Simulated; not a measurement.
# H4O4Zr: molecular dynamics, part 2 of 2

The plan is to follow the molecule's vibrations and see whether its bonds hold. The start is relaxed first. Runs: 40 steps of 2.5 fs at constant energy, with velocities drawn for 400 K; 250 steps of 0.5 fs under a Langevin thermostat, set from 200 K to 10 K by a schedule.

RKS PBE0/def2-SVP.

**6. More of the same log: dynamics from the start**

The log, continued, cut to the lines that bear on the results:

```text
md step    73: t =    36.50 fs  T =   149.3 K (target 189.4 K)  F+E_penalty+E_count = -9525.05360878 eV  E_kin = 0.173723 eV  (32 SCF iters)
[...]
md step    98: t =    49.00 fs  T =   123.0 K (target 164.1 K)  F+E_penalty+E_count = -9525.07256265 eV  E_kin = 0.143064 eV  (32 SCF iters)
[...]
md step   123: t =    61.50 fs  T =   174.0 K (target 138.9 K)  F+E_penalty+E_count = -9525.08943151 eV  E_kin = 0.202423 eV  (32 SCF iters)
[...]
md step   148: t =    74.00 fs  T =   215.0 K (target 113.6 K)  F+E_penalty+E_count = -9525.17020544 eV  E_kin = 0.250092 eV  (30 SCF iters)
[...]
md step   171: t =    85.50 fs  T =    97.5 K (target 90.3 K)  F+E_penalty+E_count = -9525.13404779 eV  E_kin = 0.113384 eV  (31 SCF iters)
md step   172: t =    86.00 fs  T =   109.0 K (target 89.3 K)  F+E_penalty+E_count = -9525.14007049 eV  E_kin = 0.126839 eV  (31 SCF iters)
```

**7. More of the same log: dynamics from the start**

Output, continued, cut to the lines that bear on the results:

```text
md step   173: t =    86.50 fs  T =   106.5 K (target 88.3 K)  F+E_penalty+E_count = -9525.14867827 eV  E_kin = 0.123908 eV  (31 SCF iters)
[...]
md step   192: t =    96.00 fs  T =    90.6 K (target 69.1 K)  F+E_penalty+E_count = -9525.16402408 eV  E_kin = 0.105434 eV  (31 SCF iters)
[...]
md step   211: t =   105.50 fs  T =    54.0 K (target 49.9 K)  F+E_penalty+E_count = -9525.16811701 eV  E_kin = 0.062764 eV  (32 SCF iters)
[...]
md step   230: t =   115.00 fs  T =    50.9 K (target 30.7 K)  F+E_penalty+E_count = -9525.20892853 eV  E_kin = 0.059237 eV  (32 SCF iters)
[...]
md step   249: t =   124.50 fs  T =    29.5 K (target 11.5 K)  F+E_penalty+E_count = -9525.20595209 eV  E_kin = 0.034267 eV  (25 SCF iters)
[...]
md step   250: t =   125.00 fs  T =    30.8 K (target 10.5 K)  F+E_penalty+E_count = -9525.20706847 eV  E_kin = 0.035885 eV  (28 SCF iters)
Total energy: -9525.20713388 eV, -350.0449057528 hartree
Atom 0 at    -0.259403    -0.167492     0.059439 Å, force    -0.026389    -0.791924     0.621115 eV/Å
Atom 1 at    -0.146146     0.233636     1.962906 Å, force    -0.174663    -0.245088     0.335578 eV/Å
Atom 2 at    -0.236508     0.207007     2.925836 Å, force     0.075462     0.039140    -0.680288 eV/Å
Atom 3 at     1.530630    -0.317327    -0.605838 Å, force    -0.274365     0.043367    -0.018020 eV/Å
Atom 4 at     2.465793    -0.272330    -0.736559 Å, force     0.563221     0.017039    -0.106515 eV/Å
Atom 5 at    -1.158604     1.295505    -0.764750 Å, force    -0.187004     0.311266    -0.255381 eV/Å
Atom 6 at    -1.390045     2.053869    -1.289736 Å, force    -0.110558     0.192013    -0.117400 eV/Å
Atom 7 at    -1.156343    -1.842537    -0.379460 Å, force     0.059468     0.173725     0.149867 eV/Å
Atom 8 at    -1.462244    -2.711593    -0.646561 Å, force     0.074829     0.260461     0.071044 eV/Å
Dipole moment:     0.090105    -0.016824    -0.004726 e Å
```

Run time: 5.6 min. Hardware: 4 threads of Arm Neoverse V2, shared host; peak memory 0.23 GiB.

**8. The trajectory**

One step in 18; energies are changes from step 0:

| time (fs) | T (K) | potential energy change (meV/atom) |
| --- | --- | --- |
| 0.0 | 178 | 0.0 |
| 9.0 | 248 | 5.0 |
| 18.0 | 127 | 13.0 |
| 27.0 | 202 | 19.7 |
| 36.0 | 144 | 24.3 |
| 45.0 | 161 | 20.3 |
| 54.0 | 188 | 22.4 |
| 63.0 | 179 | 17.5 |
| 72.0 | 187 | 12.5 |
| 81.0 | 100 | 15.8 |
| 90.0 | 120 | 10.5 |
| 99.0 | 70 | 12.9 |
| 108.0 | 62 | 9.9 |
| 117.0 | 50 | 6.4 |
| 125.0 | 31 | 6.5 |

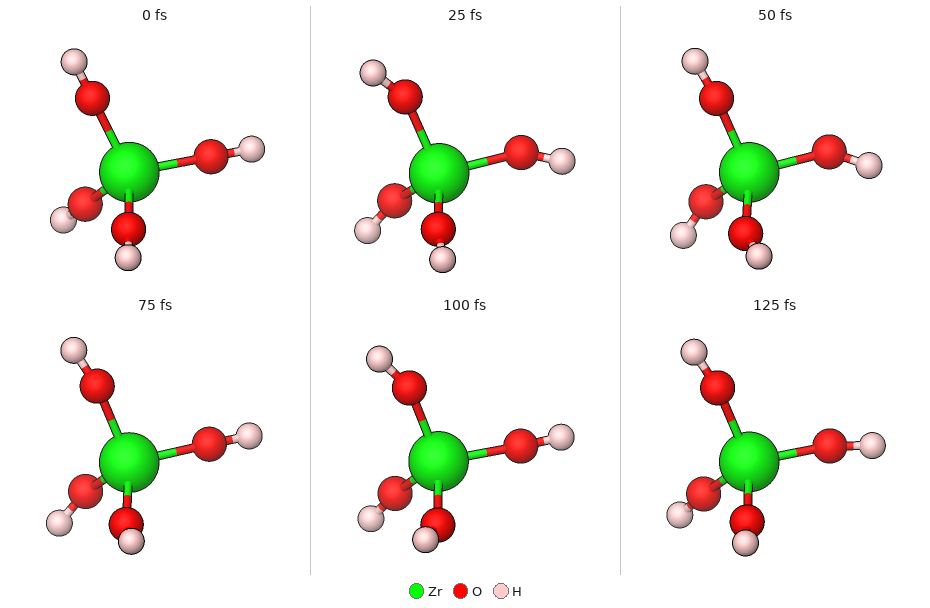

The system at six times, viewed from a chosen angle. Sticks join atoms within a bonding distance in each frame.

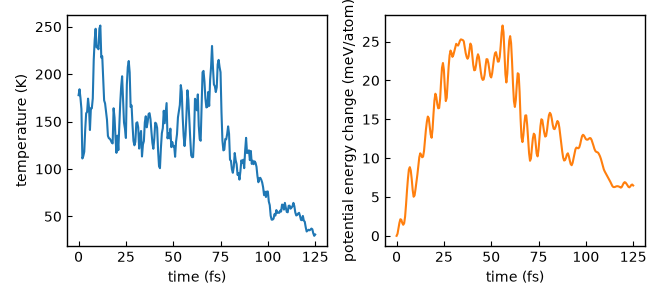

Time series of the run, each on its own scale.

**9. Snapshots as a file**

Positions (Å) and forces (eV/Å):

```xyz
9
time_fs=15.5 T=135 dE=0.1230
Zr   -0.217   -0.230    0.076   -0.699    1.474   -0.504
O    -0.274    0.068    1.964    0.506   -0.435    1.952
H    -0.010   -0.197    2.872   -0.395    0.420   -1.164
O     1.597   -0.270   -0.525    0.023   -0.124    0.001
H     2.435   -0.296   -0.962    0.502   -0.014   -0.200
O    -1.182    1.280   -0.716    0.650   -1.391    0.858
H    -1.401    1.995   -1.278   -0.318    0.921   -0.716
O    -1.152   -1.836   -0.330   -0.181   -0.872   -0.209
H    -1.382   -2.750   -0.487   -0.088    0.021   -0.018
9
time_fs=31.0 T=149 dE=0.2185
Zr   -0.203   -0.227    0.069   -1.331    0.888    1.474
O    -0.249    0.109    2.011    0.380   -0.452    0.695
H    -0.101   -0.009    2.981   -0.261    0.183   -1.700
O     1.602   -0.299   -0.531    1.131   -0.108   -0.789
H     2.468   -0.279   -0.968   -0.655   -0.015    0.430
O    -1.212    1.284   -0.691    0.527   -0.858    0.337
H    -1.206    1.931   -1.386   -0.080    0.363   -0.322
O    -1.208   -1.864   -0.311    0.574   -0.588   -0.445
H    -1.009   -2.736   -0.695   -0.285    0.587    0.320
9
time_fs=47.0 T=132 dE=0.1968
Zr   -0.217   -0.208    0.084    0.438   -0.213    0.508
O    -0.247    0.121    1.977    0.002   -0.068    0.956
H    -0.351    0.134    2.941    0.079   -0.013   -0.800
O     1.610   -0.374   -0.569    0.968    0.574   -0.621
H     2.490   -0.121   -0.930   -1.270   -0.449    0.597
O    -1.216    1.260   -0.662    0.019    0.158   -0.222
H    -1.124    1.885   -1.373   -0.155    0.372   -0.292
O    -1.190   -1.829   -0.341    0.282   -1.355   -0.657
H    -0.979   -2.697   -0.750   -0.363    0.994    0.531
9
time_fs=62.5 T=162 dE=0.1493
Zr   -0.224   -0.193    0.080    0.457   -0.144   -1.630
O    -0.205    0.135    1.945    0.035    0.013    0.862
H    -0.526    0.155    2.843    0.016    0.035    0.169
O     1.625   -0.396   -0.624   -1.030    0.299    0.362
H     2.461   -0.025   -0.906    0.023   -0.062    0.036
O    -1.236    1.284   -0.691    0.436   -0.323    0.028
H    -1.431    2.056   -1.219   -0.074   -0.007    0.034
O    -1.180   -1.838   -0.356    0.288   -0.436   -0.123
H    -1.042   -2.735   -0.704   -0.151    0.625    0.262
9
time_fs=78.0 T=131 dE=0.1196
Zr   -0.226   -0.185    0.068   -1.224    0.650    1.212
O    -0.220    0.205    1.994    0.220   -0.258   -1.122
H    -0.342    0.099    2.927   -0.073   -0.038    0.506
O     1.519   -0.390   -0.639    0.912   -0.018   -0.248
H     2.455   -0.235   -0.721    0.257   -0.010   -0.116
O    -1.192    1.272   -0.728   -0.572    0.889   -0.656
H    -1.741    1.963   -1.141    0.618   -0.764    0.452
O    -1.192   -1.802   -0.347   -0.070   -0.183    0.068
H    -1.076   -2.686   -0.684   -0.070   -0.267   -0.097
9
time_fs=94.0 T=102 dE=0.0955
Zr   -0.253   -0.176    0.081    0.033   -0.356   -1.126
O    -0.195    0.229    1.947    0.091   -0.080    0.301
H    -0.149    0.034    2.873   -0.015   -0.003    0.533
O     1.536   -0.358   -0.663    0.016    0.012    0.282
H     2.487   -0.435   -0.573   -0.089    0.041   -0.085
O    -1.151    1.288   -0.761   -0.541    0.853   -0.438
H    -1.651    2.035   -1.123    0.415   -0.607    0.274
O    -1.195   -1.819   -0.372    0.157    0.329    0.341
H    -1.262   -2.709   -0.704   -0.067   -0.188   -0.081
9
time_fs=109.5 T=59 dE=0.0769
Zr   -0.269   -0.175    0.068    0.726    0.331   -0.966
O    -0.177    0.247    1.943   -0.046   -0.308    0.592
H    -0.212    0.135    2.898    0.012    0.102   -0.342
O     1.562   -0.335   -0.647   -0.836    0.057    0.409
H     2.513   -0.381   -0.565    0.037    0.030   -0.022
O    -1.155    1.328   -0.773    0.087   -0.213    0.057
H    -1.494    2.097   -1.228    0.036   -0.096    0.042
O    -1.169   -1.824   -0.392    0.023    0.091    0.253
H    -1.400   -2.717   -0.639   -0.039    0.007   -0.023
9
time_fs=125.0 T=31 dE=0.0583
Zr   -0.259   -0.168    0.059   -0.026   -0.792    0.621
O    -0.146    0.234    1.963   -0.175   -0.245    0.336
H    -0.236    0.207    2.926    0.075    0.039   -0.680
O     1.531   -0.317   -0.606   -0.274    0.043   -0.018
H     2.466   -0.272   -0.737    0.563    0.017   -0.106
O    -1.159    1.296   -0.765   -0.187    0.311   -0.255
H    -1.390    2.054   -1.290   -0.111    0.192   -0.117
O    -1.156   -1.843   -0.380    0.059    0.174    0.150
H    -1.462   -2.712   -0.647    0.075    0.261    0.071
```

Reading of run 2. Under a schedule from 200 to 10 K over 125 fs, the atoms average 45 K over the last tenth of the run. Such a rate, of order 10^15 K/s, is far beyond any furnace or quench, and the atoms lag the set-point. No bond forms or breaks.

**10. What came out**

What follows sums up all 2 parts.

| quantity | value |
| --- | --- |
| relaxation of the start | 9 moves, 1.379 eV lower |
| run 1: length | 40 steps of 2.5 fs |
| run 1: temperature, first and last step | 400 and 55229 K |
| run 1: temperature, second half | mean 53486 K, from 52764 to 55229 K |
| run 1: potential energy, second half | +2860 meV/atom from this run's first step |
| run 1: largest change of the total energy | 8256.51 meV/atom |
| run 1: bonds formed or broken | 3 |
| run 2: length | 250 steps of 0.5 fs |
| run 2: temperature, first and last step | 178 and 31 K |
| run 2: temperature, second half | mean 100 K, from 29 to 230 K |
| run 2: potential energy, second half | +11 meV/atom from this run's first step |
| run 2: bonds formed or broken | 0 |

**Reading.** Mean temperatures of the second halves: none that means anything (unstable run), 100 K. Bonds changed in run 1 (an artefact of the unstable or too long step). A run of 125 fs with 9 atoms shows the motion but fixes no equilibrium value. The nuclei move classically, without zero-point motion, which matters most for hydrogen.
